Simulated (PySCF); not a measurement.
## Electronic structure of C₅H₉BO₂S in real space

The calculation's input:

```
{"job": {"kind": "nmr", "xc": "PBE0", "basis": "pcSseg-1"}, "charge": 0, "multiplicity": 1}
C      2.005809    -2.076401     0.026950
C      1.731133    -0.832181     0.366936
C      0.862952     0.086713    -0.443004
O      1.495773     1.340375    -0.585485
B      0.936994     2.384156     0.016111
S     -0.583731     1.989686     0.886026
C     -0.522803     0.255543     0.226168
O     -1.501657     0.020049    -0.722574
C     -2.811058    -0.049157    -0.201916
H      1.622304    -2.512707    -0.880492
H      2.618390    -2.709587     0.645031
H      2.120459    -0.392495     1.275707
H      0.692316    -0.319958    -1.447459
H      1.415353     3.441624    -0.024422
H     -0.643889    -0.411379     1.092538
H     -3.080250     0.889006     0.292487
H     -2.899444    -0.871806     0.516350
H     -3.467410    -0.225164    -1.050609
```

Launched as:

```sh
OMP_NUM_THREADS=1 python probes_run.py task.json out
```

Geometry: GFN2-xTB.

Computed with PBE0/pcSseg-1, SCF density, gas phase, non-relativistic (PySCF 2.14.0).

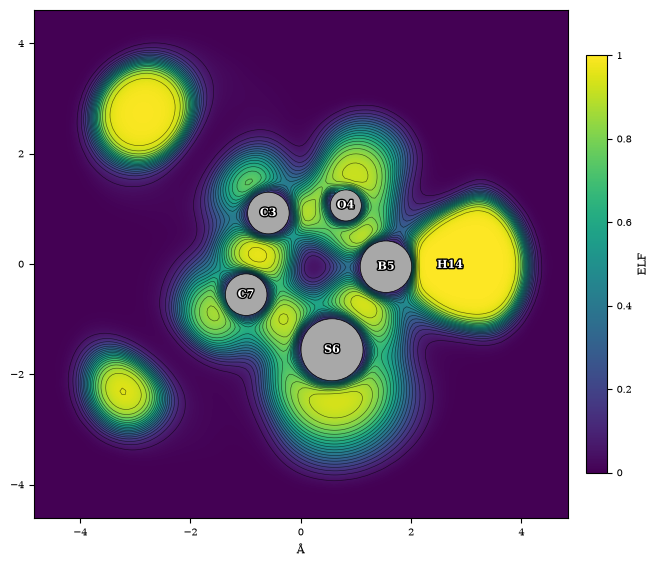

Figure 1. ELF on the plane of atoms S6, B5 and H14. Grey discs cover the atomic cores.

What does the map show?

- The plane passes through C, O, B, S and H nuclei.
- B–O (1.33 Å): the ELF peaks at about 0.90 between the atoms; a polar covalent bond.
- C–O (1.41 Å): the ELF peaks at about 0.90 between the atoms: a polar covalent bond.
- B–S (1.80 Å): the ELF peaks at about 0.95 between the atoms, as expected for a covalent bond.
- C–S (1.86 Å): the ELF peaks at about 0.90 between the atoms: a shared electron pair.
- The ELF also peaks beside S6 and O4, away from the bonds: lone-pair regions.

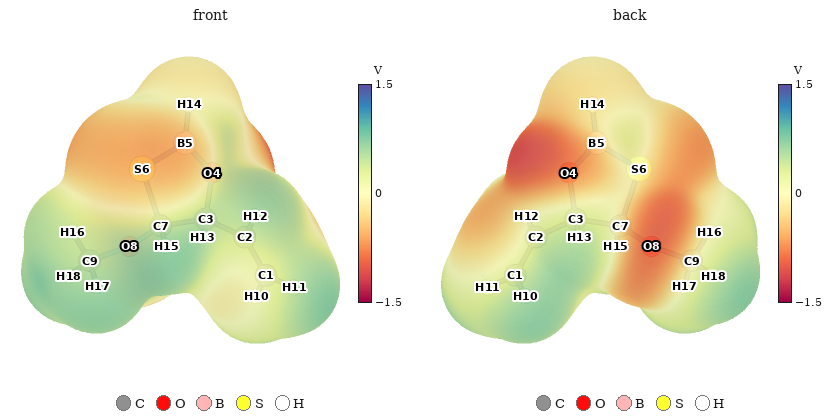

Figure 2. The molecular electrostatic potential painted on the density surface at 0.001 e/bohr³, seen from the front and from behind; red is negative and blue positive.

Which sites attract a positive test charge, and which a negative one?

A positive charge is drawn to the negative regions and a negative charge to the positive ones. The most negative region (about −1.1 V) lies over O4, the most positive (about +0.8 V) over the C and H atoms. O4 is a likely acceptor of a hydrogen bond.

Run time: the PBE0/pcSseg-1 NMR shielding run behind this (18 atoms in its input) took 87 s of wall time on one thread of Arm Neoverse N1, with a peak memory of 0.92 GiB. The host was shared with other jobs.
